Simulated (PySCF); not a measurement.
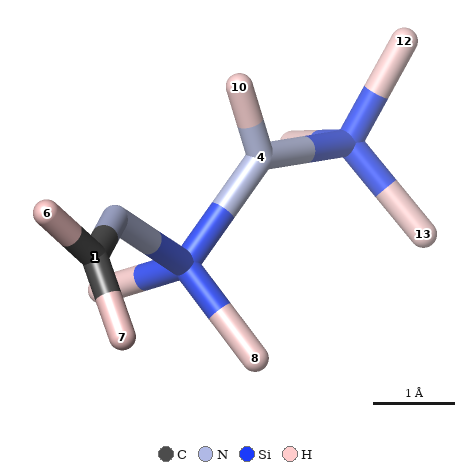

*The starting structure (stick view, seen at a tilt; atoms are numbered from 1 in the order of the input).*

Bond lengths as drawn: C–H 1.05 to 1.10 Å, C–N 1.27 Å, H–N 1.00 Å, H–Si 1.44 to 1.48 Å and N–Si 1.69 to 1.76 Å.

Geometry relaxation, with input and output: CH₈N₂Si₂

CH₈N₂Si₂, SMILES C=N[SiH2]N[SiH3], computed with PBE0-D3(BJ)/def2-SVP geometry optimisation, gas phase (PySCF 2.14.0).

### What the program printed
```
step   0  E = -730.71050893  max force = 0.044626
step   1  E = -730.71855963  max force = 0.008752
step   2  E = -730.71856467  max force = 0.008996
step   3  E = -730.71925186  max force = 0.002280
step   4  E = -730.71942340  max force = 0.001548
step   5  E = -730.71966349  max force = 0.001315
step   6  E = -730.71989518  max force = 0.002652
step   7  E = -730.72013140  max force = 0.004142
step   8  E = -730.72047480  max force = 0.004399
step   9  E = -730.72093614  max force = 0.003127
step  10  E = -730.72126839  max force = 0.002263
step  11  E = -730.72136695  max force = 0.001557
step  12  E = -730.72141078  max force = 0.000915
step  13  E = -730.72145106  max force = 0.000798
step  14  E = -730.72147098  max force = 0.001118
step  15  E = -730.72149386  max force = 0.000777
step  16  E = -730.72150592  max force = 0.000539
step  17  E = -730.72151992  max force = 0.000209
optimisation converged
```

### Trajectory as extended XYZ (Å, eV, eV/Å), 8 of the 18 frames kept, from step=0 to step=17
```
13
Properties=species:S:1:pos:R:3:forces:R:3 step=0 energy=-19883.64573
C     2.9683   -0.3984   -0.0915   -2.2947   1.5701   0.1077
N     1.7680   -0.4019   -0.5100    1.1900  -0.2036   0.1023
Si    0.3993    0.6508   -0.2946    1.1506  -0.4134   0.3669
N    -0.8171   -0.4624    0.0616   -1.9464   0.0495   0.4940
Si   -2.5219   -0.1187    0.3227    1.2039  -0.0132   0.2937
H     3.6344   -1.1516   -0.4051    1.3111  -1.4374  -0.4526
H     3.3739    0.3875    0.5705    0.1868   0.0494   0.1492
H     0.4885    1.6331    0.8012    0.0286   0.4306   0.2894
H     0.2755    1.3273   -1.5631   -0.1584   0.6259  -0.8825
H    -0.6362   -1.4223   -0.1595    0.3529  -0.6023  -0.2812
H    -3.1817    0.4042   -0.8660   -0.4544   0.2182  -0.6330
H    -3.1269   -1.3753    0.7480   -0.4276  -0.5174   0.1789
H    -2.6181    0.9110    1.3757   -0.1424   0.2435   0.2671
13
Properties=species:S:1:pos:R:3:forces:R:3 step=2 energy=-19883.86494
C     2.9937   -0.3379   -0.1031    0.0130   0.4626   0.3563
N     1.8279   -0.4498   -0.5641    0.1582  -0.3869  -0.1923
Si    0.4345    0.5823   -0.3478    0.0525   0.0385   0.0122
N    -0.8745   -0.4948    0.0111   -0.0384  -0.0338  -0.0239
Si   -2.5365   -0.1329    0.3804   -0.0069  -0.0131   0.0342
H     3.8195   -1.0520   -0.3033   -0.2932  -0.1263  -0.1936
H     3.2978    0.4986    0.5626    0.0934   0.0335   0.0440
H     0.5618    1.5896    0.7575    0.0072  -0.0018  -0.0062
H     0.2766    1.3285   -1.6352   -0.0005  -0.0134   0.0021
H    -0.6908   -1.4533   -0.2794    0.0128   0.0354  -0.0439
H    -3.3013    0.4311   -0.7792   -0.0046  -0.0069   0.0055
H    -3.2033   -1.3996    0.8051   -0.0037   0.0003   0.0094
H    -2.5998    0.8728    1.4837    0.0102   0.0119  -0.0038
13
Properties=species:S:1:pos:R:3:forces:R:3 step=5 energy=-19883.89484
C     2.9639   -0.3108   -0.0317   -0.0549  -0.0676  -0.0364
N     1.8421   -0.4719   -0.5850   -0.0168   0.0676   0.0115
Si    0.4425    0.5739   -0.4232   -0.0104  -0.0103   0.0652
N    -0.8837   -0.4931   -0.0883    0.0279   0.0077  -0.0524
Si   -2.5135   -0.1426    0.4126    0.0224   0.0091   0.0377
H     3.7765   -1.0406   -0.2064    0.0528   0.0173   0.0228
H     3.2221    0.5290    0.6493    0.0033   0.0064   0.0016
H     0.5577    1.5771    0.6866   -0.0129   0.0080  -0.0059
H     0.3181    1.3207   -1.7134    0.0151  -0.0268  -0.0108
H    -0.7177   -1.4324   -0.4443   -0.0398  -0.0001  -0.0263
H    -3.3663    0.4576   -0.6644    0.0016  -0.0154  -0.0038
H    -3.1554   -1.4175    0.8525    0.0065   0.0022   0.0064
H    -2.4807    0.8334    1.5442    0.0051   0.0017  -0.0096
13
Properties=species:S:1:pos:R:3:forces:R:3 step=7 energy=-19883.90757
C     2.9016   -0.2837    0.0628   -0.0001  -0.1724  -0.0331
N     1.8664   -0.4895   -0.6312   -0.0434   0.2130   0.1111
Si    0.4443    0.5493   -0.5409    0.0427  -0.0966  -0.0081
N    -0.9097   -0.4981   -0.2643    0.0808   0.0264  -0.0428
Si   -2.4506   -0.1555    0.4678   -0.0069   0.0077   0.0160
H     3.7748   -0.9614   -0.0138   -0.0222   0.0378  -0.0178
H     3.0198    0.5460    0.7929    0.0137   0.0294  -0.0020
H     0.5100    1.5433    0.5803   -0.0213   0.0032  -0.0022
H     0.3891    1.2937   -1.8368    0.0044  -0.0283  -0.0065
H    -0.8169   -1.3970   -0.7329   -0.0639  -0.0009  -0.0198
H    -3.4369    0.4925   -0.4569    0.0054  -0.0174  -0.0025
H    -3.0529   -1.4352    0.9482    0.0097  -0.0019   0.0087
H    -2.2334    0.7783    1.6135    0.0011  -0.0001  -0.0011
13
Properties=species:S:1:pos:R:3:forces:R:3 step=10 energy=-19883.93851
C     2.7126   -0.2999    0.3138    0.0368   0.0048   0.0108
N     1.8456   -0.4291   -0.5931   -0.0357   0.0179   0.0632
Si    0.4431    0.6149   -0.7798    0.0569   0.0061  -0.0347
N    -1.0154   -0.3051   -0.6576   -0.1164  -0.0513   0.0203
Si   -2.2408   -0.2571    0.5806    0.0126  -0.0334  -0.0138
H     3.5693   -0.9977    0.3855   -0.0110  -0.0091  -0.0181
H     2.6975    0.4945    1.0941   -0.0068  -0.0007  -0.0130
H     0.3639    1.6671    0.2846    0.0311   0.0112   0.0026
H     0.5999    1.2298   -2.1295   -0.0264   0.0064  -0.0022
H    -1.1709   -1.0016   -1.3834    0.0536   0.0340  -0.0298
H    -3.5275    0.3458    0.1093    0.0016   0.0076  -0.0135
H    -2.5539   -1.6420    1.0529    0.0004   0.0087   0.0231
H    -1.7177    0.5631    1.7113    0.0033  -0.0023   0.0051
13
Properties=species:S:1:pos:R:3:forces:R:3 step=12 energy=-19883.94238
C     2.6825   -0.3090    0.3518   -0.0096   0.0290  -0.0068
N     1.8134   -0.4212   -0.5543   -0.0004  -0.0471  -0.0088
Si    0.4399    0.6439   -0.7973   -0.0045   0.0206   0.0113
N    -1.0437   -0.2426   -0.7034   -0.0291  -0.0130   0.0095
Si   -2.2096   -0.2960    0.5892    0.0020  -0.0020  -0.0073
H     3.5076   -1.0415    0.4364    0.0170  -0.0027   0.0095
H     2.6970    0.5019    1.1146    0.0012  -0.0035   0.0007
H     0.3748    1.7222    0.2427    0.0037   0.0015  -0.0029
H     0.6184    1.2176   -2.1616    0.0005   0.0072   0.0009
H    -1.2243   -0.8730   -1.4815    0.0154   0.0107  -0.0117
H    -3.5346    0.2726    0.1862   -0.0012  -0.0048   0.0001
H    -2.4521   -1.7007    1.0448    0.0025   0.0015   0.0069
H    -1.6635    0.5084    1.7209    0.0025   0.0025  -0.0015
13
Properties=species:S:1:pos:R:3:forces:R:3 step=15 energy=-19883.94464
C     2.6069   -0.3180    0.4010   -0.0015  -0.0016  -0.0022
N     1.7619   -0.4441   -0.5269    0.0126  -0.0009  -0.0049
Si    0.4379    0.6731   -0.8291   -0.0160  -0.0185   0.0062
N    -1.0914   -0.1391   -0.7700    0.0375   0.0400  -0.0246
Si   -2.1437   -0.3527    0.6003   -0.0050  -0.0007   0.0112
H     3.4135   -1.0639    0.5378   -0.0036   0.0022   0.0014
H     2.6160    0.5187    1.1356    0.0012   0.0033   0.0022
H     0.4190    1.7719    0.1914   -0.0009  -0.0054   0.0032
H     0.6573    1.2081   -2.2026   -0.0008  -0.0004   0.0021
H    -1.3281   -0.6613   -1.6100   -0.0228  -0.0118   0.0118
H    -3.5289    0.1398    0.3212    0.0009  -0.0039  -0.0053
H    -2.2580   -1.7860    1.0162    0.0032  -0.0014   0.0009
H    -1.5567    0.4361    1.7236   -0.0048  -0.0009  -0.0020
13
Properties=species:S:1:pos:R:3:forces:R:3 step=17 energy=-19883.94535
C     2.5843   -0.3244    0.4101    0.0035  -0.0056   0.0034
N     1.7482   -0.4523   -0.5258   -0.0024   0.0092  -0.0030
Si    0.4392    0.6827   -0.8367    0.0108  -0.0073  -0.0047
N    -1.1056   -0.0977   -0.7841   -0.0095   0.0034   0.0062
Si   -2.1232   -0.3680    0.6036    0.0000  -0.0002  -0.0018
H     3.3858   -1.0731    0.5607   -0.0040   0.0000  -0.0027
H     2.5902    0.5172    1.1395   -0.0003   0.0010  -0.0020
H     0.4425    1.7800    0.1857   -0.0032  -0.0014   0.0019
H     0.6669    1.2125   -2.2106    0.0016   0.0006   0.0008
H    -1.3693   -0.5907   -1.6337    0.0045  -0.0001  -0.0006
H    -3.5272    0.0801    0.3471   -0.0008  -0.0025  -0.0006
H    -2.1822   -1.8089    1.0053    0.0008   0.0006   0.0033
H    -1.5440    0.4253    1.7274   -0.0009   0.0023  -0.0002
```

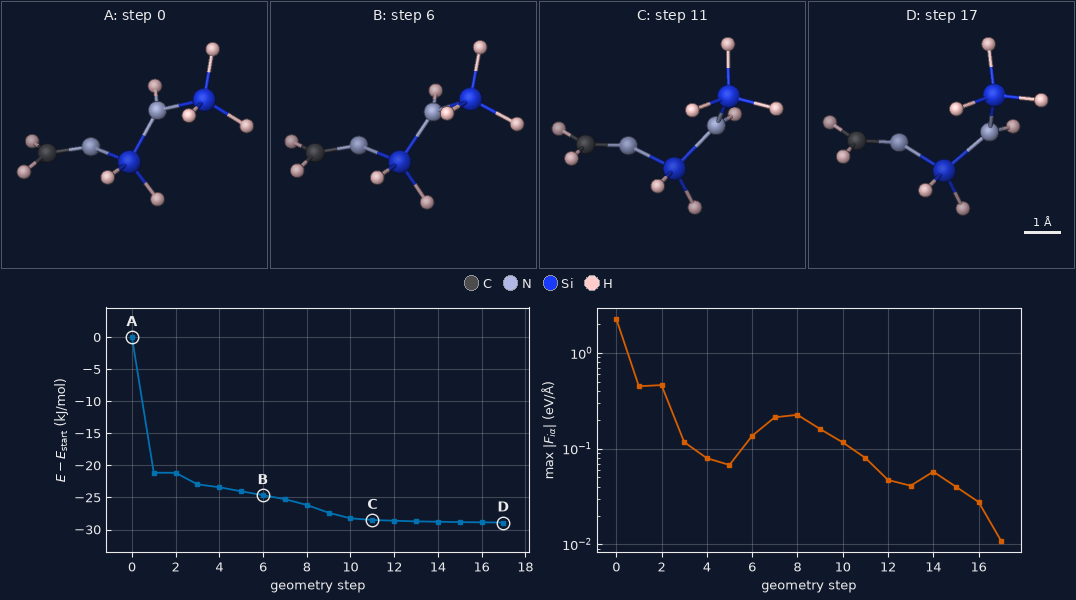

*Frames of the relaxation (ball-and-stick view, seen at a tilt) above the curves, on which the letters mark them (steps are counted from 0).*

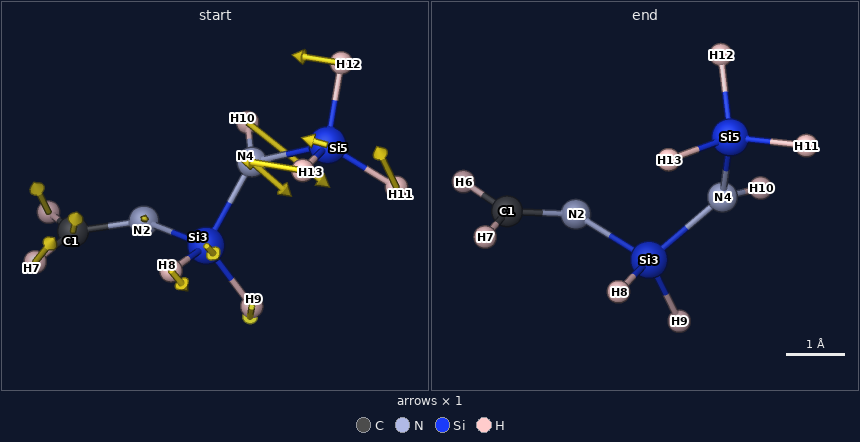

*Before (left) and after (right) the relaxation, at one scale (ball-and-stick view, seen at a tilt). The yellow arrows give the displacements, at true length.*

The atom that moves furthest after the best rigid fit is H10 (1.88 Å). Largest moves by element: H 1.88 Å, N 0.99 Å, C 0.65 Å, Si 0.55 Å. Distances before and after: C1–H6 1.053 → 1.107 Å, Si3–H9 1.443 → 1.490 Å, Si3–N4 1.687 → 1.732 Å, Si5–H11 1.457 → 1.496 Å. Among the angles that change: C1–N2–Si3 134.5° → 124.0°, N2–Si3–N4 101.2° → 111.6°, N4–Si3–H9 115.7° → 108.9°. After 17 geometry steps the energy has fallen by 28.9 kJ/mol. Largest force component: 2.3 eV/Å at the start, 0.011 eV/Å at the end. (Atoms are counted from 1 in the order of the input.)

This output came from the following input.

### Input
```
{"job": {"xc": "PBE0", "basis": "def2-SVP", "d3": "d3bj", "grid": 1, "shake": 0.01, "kind": "geom"}, "charge": 0, "multiplicity": 1}
C      2.968270    -0.398440    -0.091540
N      1.768000    -0.401900    -0.510000
Si     0.399340     0.650800    -0.294630
N     -0.817140    -0.462420     0.061570
Si    -2.521930    -0.118730     0.322700
H      3.634370    -1.151590    -0.405090
H      3.373880     0.387460     0.570520
H      0.488490     1.633100     0.801170
H      0.275460     1.327270    -1.563070
H     -0.636200    -1.422330    -0.159540
H     -3.181730     0.404170    -0.866050
H     -3.126920    -1.375250     0.747970
H     -2.618050     0.910970     1.375660
```

The first line tells a small driver script what to run in PySCF; the rest is the geometry in Å.

Command:
```bash
OMP_NUM_THREADS=1 python <driver script> task.json out
```

### Key numbers

| quantity | value |
| --- | --- |
| outcome | converged |
| total energy | −730.721520 hartree |
| dipole moment | 0.41 D |
| point group | C1 |
| hardware | 1 CPU thread, shared host |
| wall time | 1.7 min |
| peak memory | 0.51 GiB |

Hardware used: one thread of Arm Neoverse V1. The machine was shared with other jobs.
